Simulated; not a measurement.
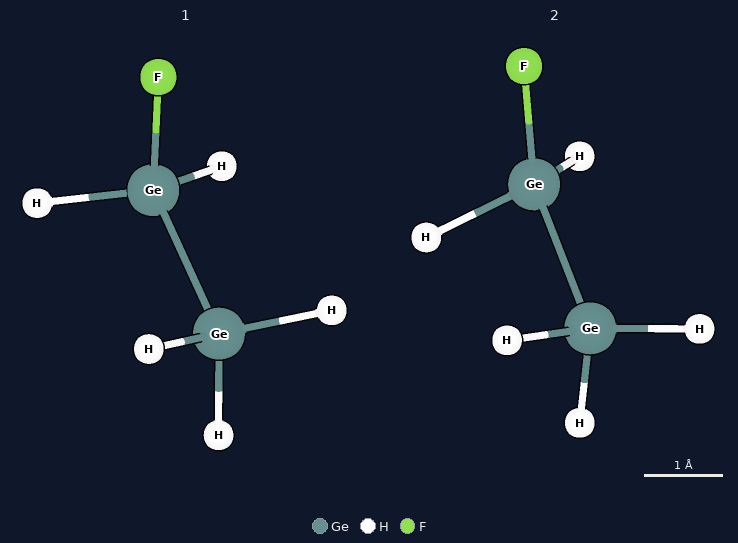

Two geometries of Ge₂H₅F, drawn at one scale. One is the start of a relaxation, the other its converged end. A ball-and-stick model, seen from a free direction.

The calculation used an electronic-structure code, RKS PBE/def2-SVP. Set-up: no spin polarisation; force threshold 0.03 eV/Å; at most 50 steps.

Which one is relaxed?

Answer. Structure 1 is the relaxed one. The run was meant to prepare an end point of a later path (reaction) calculation, from a guessed geometry; whether the relaxed structure still is that end point isn't judged here. Over 5 geometry steps the energy falls by 26.0 kJ/mol. Largest force component: 0.82 eV/Å at the start, 0.013 eV/Å at the end. The atom that moves furthest after the best rigid fit is an H atom (0.63 Å). By element the largest moves are H 0.63 Å, F 0.19 Å, Ge 0.17 Å. Near-neighbour distances that change, for instance: Ge–Ge 2.394 → 2.440 Å, Ge–H 1.545 → 1.555 Å, F–Ge 1.764 → 1.771 Å. Bond angles that change, for instance: Ge–Ge–H 87.1° → 113.5°, Ge–Ge–H 124.5° → 113.5°, Ge–Ge–H 120.8° → 110.1°. The run took 4.9 s on 2 threads of Intel(R) Xeon(R) 6975P-C (Granite Rapids), with other jobs on the host, peak memory 0.16 GiB.
